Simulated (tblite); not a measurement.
**Geometry relaxation, with input and output: C4H4FNO2**

The run: geometry relaxation of C4H4FNO2. Method and program: GFN2-xTB geometry optimisation, gas phase (tblite 0.8.0).

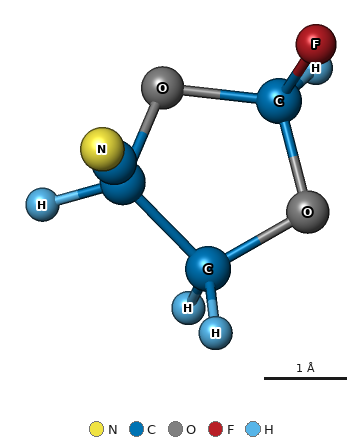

*The input geometry (ball-and-stick view, seen at a tilt).*

Bond lengths as drawn: C–C 1.46 to 1.52 Å, C–F 1.36 Å, C–H 1.09 to 1.11 Å, C–N 1.17 Å and C–O 1.41 to 1.44 Å.

Input:
```
{"job": {"xc": "GFN2-xTB", "basis": "xTB", "kind": "relax"}, "charge": 0, "multiplicity": 1}
N      2.794000     0.467500     0.673100
C      1.696800     0.057600     0.656000
C      0.357300    -0.535000     0.660400
C     -0.110000    -0.890400    -0.743400
O     -0.774800     0.257500    -1.232400
C     -1.061700     1.054200    -0.097800
F     -0.308700     2.181000    -0.203900
O     -0.643700     0.399100     1.102400
H      0.342800    -1.408900     1.317500
H     -0.860300    -1.700000    -0.690200
H      0.687900    -1.207600    -1.416600
H     -2.118500     1.324200    -0.051300
```

The first line tells a small driver script what to run in tblite; the rest is the geometry in Å.

Hardware: 1 CPU thread, shared host.

Launch command:
```bash
OMP_NUM_THREADS=1 python <driver script> task.json out
```

Log:
```
step      E/eV     max force
  0    -716.89213    3.644
  1    -716.66167   12.454
  2    -717.05981    0.873
  3    -717.07470    0.363
  4    -717.08931    0.410
  5    -717.09576    0.363
  6    -717.10223    0.187
  7    -717.10556    0.167
  8    -717.10938    0.193
  9    -717.11228    0.177
 10    -717.11504    0.184
 11    -717.11806    0.191
 12    -717.12219    0.210
 13    -717.12745    0.249
 14    -717.13333    0.211
 15    -717.13909    0.209
 16    -717.14520    0.240
 17    -717.15225    0.267
 18    -717.15933    0.228
 19    -717.16569    0.197
 20    -717.17108    0.179
 21    -717.17512    0.177
 22    -717.17772    0.174
 23    -717.18002    0.174
 24    -717.18195    0.129
 25    -717.18414    0.099
 26    -717.18537    0.111
 27    -717.18725    0.097
 28    -717.18875    0.115
 29    -717.19017    0.109
 30    -717.19107    0.091
 31    -717.19176    0.086
 32    -717.19252    0.092
 33    -717.19350    0.097
 34    -717.19459    0.136
 35    -717.19569    0.124
 36    -717.19685    0.100
 37    -717.19818    0.125
 38    -717.19964    0.109
 39    -717.20070    0.097
 40    -717.20149    0.075
 41    -717.20227    0.077
 42    -717.20315    0.093
 43    -717.20402    0.090
 44    -717.20483    0.072
 45    -717.20552    0.081
 46    -717.20620    0.098
 47    -717.20678    0.093
 48    -717.20727    0.050
 49    -717.20757    0.050
 50    -717.20784    0.087
 51    -717.20813    0.093
 52    -717.20851    0.082
 53    -717.20894    0.055
 54    -717.20942    0.063
 55    -717.20985    0.077
 56    -717.21022    0.128
 57    -717.21054    0.065
 58    -717.21088    0.054
 59    -717.21101    0.032
 60    -717.21101    0.032
 61    -717.21104    0.074
 62    -717.21110    0.024
 63    -717.21113    0.017
 64    -717.21115    0.011
 65    -717.21116    0.010
 66    -717.21118    0.010
 67    -717.21119    0.008
 68    -717.21120    0.006
 69    -717.21120    0.005
 70    -717.21121    0.007
 71    -717.21121    0.007
 72    -717.21122    0.006
 73    -717.21122    0.006
 74    -717.21123    0.007
 75    -717.21123    0.007
 76    -717.21124    0.006
 77    -717.21124    0.004
 78    -717.21125    0.004
```

Trajectory as extended XYZ (Å, eV, eV/Å), 12 frames, from step=0 to step=78:
```
12
Properties=species:S:1:pos:R:3:forces:R:3 step=0 energy=-716.89213
N     2.7940    0.4675    0.6731   -3.4440  -1.1860  -0.1090
C     1.6968    0.0576    0.6560    3.1340   0.9540   0.1860
C     0.3573   -0.5350    0.6604    0.1120   0.5440   0.3460
C    -0.1100   -0.8904   -0.7434   -0.4130  -0.6480  -0.4850
O    -0.7748    0.2575   -1.2324   -0.1480   0.5340   1.5150
C    -1.0617    1.0542   -0.0978    1.0980  -0.9250   0.3880
F    -0.3087    2.1810   -0.2039   -0.2350   0.2310  -0.1180
O    -0.6437    0.3991    1.1024   -0.3730   0.0030  -1.9890
H     0.3428   -1.4089    1.3175    0.0390   0.1050   0.1780
H    -0.8603   -1.7000   -0.6902    0.1640  -0.0110   0.0370
H     0.6879   -1.2076   -1.4166    0.0510   0.2490  -0.0530
H    -2.1185    1.3242   -0.0513    0.0160   0.1500   0.1020
12
Properties=species:S:1:pos:R:3:forces:R:3 step=7 energy=-717.10556
N     2.7515    0.4666    0.6645   -0.0780   0.0040   0.0010
C     1.6932    0.0388    0.6685    0.0590   0.0390  -0.0630
C     0.3590   -0.5421    0.6576   -0.0290  -0.0110   0.0820
C    -0.1130   -0.9204   -0.7542   -0.0110   0.0620  -0.0250
O    -0.7814    0.2533   -1.1912   -0.0300   0.0190   0.0050
C    -1.0290    1.0428   -0.0912   -0.0870  -0.0370   0.0080
F    -0.3201    2.2174   -0.2183    0.0790  -0.1460  -0.0130
O    -0.6606    0.3765    1.0440    0.0780   0.1410  -0.0040
H     0.3418   -1.3787    1.3574   -0.0560  -0.0770   0.1130
H    -0.8486   -1.7321   -0.6914    0.0980  -0.0780  -0.0890
H     0.6919   -1.1677   -1.4450   -0.0070   0.0310  -0.0410
H    -2.0836    1.3451   -0.0268   -0.0170   0.0540   0.0260
12
Properties=species:S:1:pos:R:3:forces:R:3 step=14 energy=-717.13333
N     2.7136    0.4947    0.6448    0.1620   0.0200  -0.0160
C     1.6797    0.0152    0.6631   -0.0800   0.0370   0.0610
C     0.3428   -0.5563    0.6742   -0.0580   0.0340   0.0340
C    -0.1074   -0.9246   -0.7518   -0.1050  -0.0240  -0.1400
O    -0.8604    0.2123   -1.1538   -0.1650  -0.0550  -0.0860
C    -1.0301    1.0440   -0.0769    0.1140  -0.0290  -0.0650
F    -0.2489    2.1694   -0.2663   -0.0750  -0.0490  -0.0190
O    -0.6410    0.4033    1.0598   -0.0650  -0.0240   0.0520
H     0.2869   -1.3634    1.4081    0.0420  -0.1190  -0.0650
H    -0.7666   -1.8001   -0.7700   -0.0310  -0.0020   0.1290
H     0.7017   -1.0913   -1.4647    0.1440   0.1240   0.0910
H    -2.0692    1.3961    0.0073    0.1170   0.0880   0.0230
12
Properties=species:S:1:pos:R:3:forces:R:3 step=21 energy=-717.17512
N     2.6825    0.5017    0.6198    0.0960   0.0030   0.0440
C     1.6527    0.0158    0.6798   -0.0510  -0.1260   0.0270
C     0.3149   -0.5623    0.6906   -0.0340   0.0640   0.0100
C    -0.1149   -0.9154   -0.7544   -0.0210  -0.0280  -0.0350
O    -1.0334    0.1197   -1.0951    0.0430  -0.0080   0.0780
C    -1.0372    1.0310   -0.0769    0.1120   0.0550   0.0200
F    -0.1503    2.0584   -0.3689   -0.0280  -0.0690  -0.0890
O    -0.6435    0.4196    1.0742   -0.1210  -0.0640   0.1120
H     0.2428   -1.3975    1.3967    0.0690   0.0920  -0.0480
H    -0.6515   -1.8696   -0.8186    0.1050   0.0880   0.0180
H     0.7507   -0.9162   -1.4265   -0.1390   0.0290  -0.0770
H    -2.0116    1.5142    0.0532   -0.0320  -0.0360  -0.0590
12
Properties=species:S:1:pos:R:3:forces:R:3 step=28 energy=-717.18875
N     2.6882    0.4756    0.6393    0.0890  -0.0070   0.0540
C     1.6487    0.0101    0.6967   -0.0220  -0.0210   0.0000
C     0.3055   -0.5510    0.6997    0.0400  -0.0050  -0.0540
C    -0.1195   -0.8967   -0.7552    0.0320  -0.0710   0.0230
O    -1.1049    0.0824   -1.0557   -0.0120  -0.0850   0.0160
C    -1.0436    1.0238   -0.0714    0.0170   0.0150  -0.0390
F    -0.1117    1.9859   -0.4277   -0.0060   0.0290   0.0200
O    -0.6581    0.4245    1.0900    0.0510  -0.0090  -0.0240
H     0.2481   -1.3955    1.3943   -0.0330   0.0640  -0.0170
H    -0.5797   -1.8845   -0.8279   -0.0320   0.0160  -0.0230
H     0.7212   -0.8245   -1.4531   -0.0200   0.0310   0.0130
H    -1.9930    1.5491    0.0448   -0.1030   0.0410   0.0310
12
Properties=species:S:1:pos:R:3:forces:R:3 step=35 energy=-717.19569
N     2.7285    0.4386    0.6974   -0.0980  -0.0750  -0.0100
C     1.6741    0.0007    0.6984   -0.0060   0.0420   0.0620
C     0.3181   -0.5365    0.6884    0.0060  -0.0430  -0.0200
C    -0.1230   -0.8960   -0.7584   -0.0020   0.0460  -0.0050
O    -1.1403    0.0582   -1.0394   -0.0170   0.0090   0.0100
C    -1.0588    1.0204   -0.0762   -0.0040  -0.0010  -0.0040
F    -0.1282    1.9732   -0.4583   -0.0250   0.0430  -0.0540
O    -0.6444    0.4389    1.0851    0.0830   0.0270  -0.0300
H     0.2479   -1.3727    1.3897    0.0140  -0.0200   0.0170
H    -0.5680   -1.8921   -0.8327    0.0660   0.0600  -0.0050
H     0.7031   -0.7856   -1.4693   -0.0260  -0.0460   0.0140
H    -2.0077    1.5523    0.0494    0.0100  -0.0420   0.0250
12
Properties=species:S:1:pos:R:3:forces:R:3 step=42 energy=-717.20315
N     2.7606    0.3752    0.7653   -0.0310  -0.0130  -0.0320
C     1.6929   -0.0253    0.7201    0.0800  -0.0070  -0.0070
C     0.3281   -0.5267    0.6795    0.0220  -0.0160   0.0230
C    -0.1240   -0.8845   -0.7638    0.0110   0.0310   0.0260
O    -1.1827    0.0316   -1.0119    0.0190   0.0430  -0.0390
C    -1.0704    1.0252   -0.0847   -0.0590  -0.0560   0.0450
F    -0.1792    1.9831   -0.5382   -0.0270   0.0040  -0.0280
O    -0.5984    0.4833    1.0742    0.0160  -0.0030   0.0000
H     0.2407   -1.3581    1.3858   -0.0590  -0.0270   0.0160
H    -0.5292   -1.8939   -0.8478    0.0010  -0.0030   0.0290
H     0.6868   -0.7489   -1.4875   -0.0090   0.0550   0.0110
H    -2.0240    1.5384    0.0830    0.0360  -0.0080  -0.0450
12
Properties=species:S:1:pos:R:3:forces:R:3 step=49 energy=-717.20757
N     2.7828    0.3325    0.7841   -0.0140  -0.0450  -0.0170
C     1.7138   -0.0642    0.7393    0.0010   0.0000  -0.0190
C     0.3351   -0.5262    0.6850   -0.0220   0.0280   0.0170
C    -0.1183   -0.8702   -0.7611    0.0020   0.0040   0.0050
O    -1.2198    0.0011   -0.9787    0.0240  -0.0020   0.0090
C    -1.0805    1.0213   -0.0868   -0.0260  -0.0070  -0.0110
F    -0.2170    1.9714   -0.6103   -0.0040  -0.0110   0.0240
O    -0.5591    0.5192    1.0692   -0.0200   0.0390  -0.0080
H     0.1952   -1.3544    1.3890    0.0240   0.0080   0.0030
H    -0.4763   -1.8951   -0.8607    0.0050  -0.0040  -0.0140
H     0.6748   -0.6730   -1.4901    0.0150   0.0120   0.0120
H    -2.0295    1.5369    0.0951    0.0150  -0.0230  -0.0010
12
Properties=species:S:1:pos:R:3:forces:R:3 step=56 energy=-717.21022
N     2.8193    0.2328    0.7978    0.1230   0.0290  -0.0230
C     1.7298   -0.0992    0.7474   -0.0610  -0.0280   0.0240
C     0.3371   -0.5079    0.6913   -0.0080  -0.0080   0.0060
C    -0.1089   -0.8533   -0.7556   -0.0040   0.0080   0.0020
O    -1.2470   -0.0293   -0.9514   -0.0280   0.0120   0.0030
C    -1.1002    1.0173   -0.0940   -0.0200   0.0330  -0.0140
F    -0.2712    1.9690   -0.6675    0.0060   0.0070  -0.0120
O    -0.5317    0.5633    1.0591   -0.0320  -0.0050   0.0290
H     0.1740   -1.3255    1.4026   -0.0110  -0.0210   0.0110
H    -0.4187   -1.8902   -0.8787    0.0160  -0.0140  -0.0030
H     0.6714   -0.5958   -1.4787    0.0440  -0.0250  -0.0300
H    -2.0527    1.5181    0.1018   -0.0250   0.0140   0.0080
12
Properties=species:S:1:pos:R:3:forces:R:3 step=63 energy=-717.21113
N     2.8217    0.2280    0.7796   -0.0020  -0.0040  -0.0040
C     1.7288   -0.0984    0.7490    0.0050  -0.0030   0.0020
C     0.3344   -0.5069    0.6962   -0.0030  -0.0020  -0.0030
C    -0.1060   -0.8517   -0.7539    0.0000   0.0020  -0.0060
O    -1.2438   -0.0267   -0.9541    0.0100   0.0030   0.0030
C    -1.1027    1.0187   -0.0936    0.0000   0.0090  -0.0070
F    -0.2705    1.9713   -0.6621   -0.0090  -0.0040   0.0100
O    -0.5401    0.5612    1.0621   -0.0030  -0.0030  -0.0020
H     0.1711   -1.3268    1.4058   -0.0030   0.0020  -0.0020
H    -0.4156   -1.8888   -0.8803    0.0090   0.0010   0.0140
H     0.6809   -0.5993   -1.4738   -0.0020  -0.0030  -0.0050
H    -2.0568    1.5188    0.0990   -0.0030   0.0030   0.0010
12
Properties=species:S:1:pos:R:3:forces:R:3 step=70 energy=-717.21121
N     2.8222    0.2261    0.7779    0.0010  -0.0020  -0.0010
C     1.7288   -0.0987    0.7492    0.0010  -0.0020  -0.0010
C     0.3343   -0.5063    0.6960   -0.0010   0.0020   0.0010
C    -0.1052   -0.8512   -0.7542    0.0010   0.0010   0.0020
O    -1.2425   -0.0257   -0.9552    0.0020  -0.0030   0.0010
C    -1.1031    1.0191   -0.0936    0.0010   0.0030  -0.0050
F    -0.2716    1.9730   -0.6601   -0.0030   0.0000   0.0060
O    -0.5411    0.5608    1.0622   -0.0020   0.0030  -0.0030
H     0.1696   -1.3265    1.4049    0.0030   0.0000   0.0000
H    -0.4133   -1.8893   -0.8764   -0.0030   0.0040  -0.0020
H     0.6810   -0.6006   -1.4755    0.0020  -0.0030   0.0030
H    -2.0579    1.5186    0.0988   -0.0010  -0.0030   0.0000
12
Properties=species:S:1:pos:R:3:forces:R:3 step=78 energy=-717.21125
N     2.8239    0.2222    0.7752    0.0000   0.0000   0.0010
C     1.7293   -0.0989    0.7490    0.0000   0.0000  -0.0030
C     0.3343   -0.5051    0.6964   -0.0010   0.0000   0.0010
C    -0.1043   -0.8509   -0.7537    0.0000  -0.0010   0.0000
O    -1.2401   -0.0242   -0.9572    0.0010   0.0000  -0.0010
C    -1.1040    1.0196   -0.0939    0.0010   0.0000  -0.0020
F    -0.2742    1.9764   -0.6574   -0.0030   0.0020   0.0000
O    -0.5422    0.5612    1.0620   -0.0010   0.0000   0.0000
H     0.1703   -1.3254    1.4052   -0.0010   0.0000   0.0030
H    -0.4147   -1.8883   -0.8752    0.0000  -0.0010  -0.0010
H     0.6837   -0.6032   -1.4740    0.0000   0.0000  -0.0010
H    -2.0607    1.5160    0.0976    0.0030   0.0000   0.0020
```

Summary:

- outcome: converged
- total energy: −717.2112 eV
- peak memory: 0.2 GiB

Run time: the GFN2-xTB geometry optimisation behind this (12 atoms in its input) took 0.47 s (wall time) on one thread of Intel Xeon at 2.7 GHz. The machine was shared with other jobs, which can slow a run.
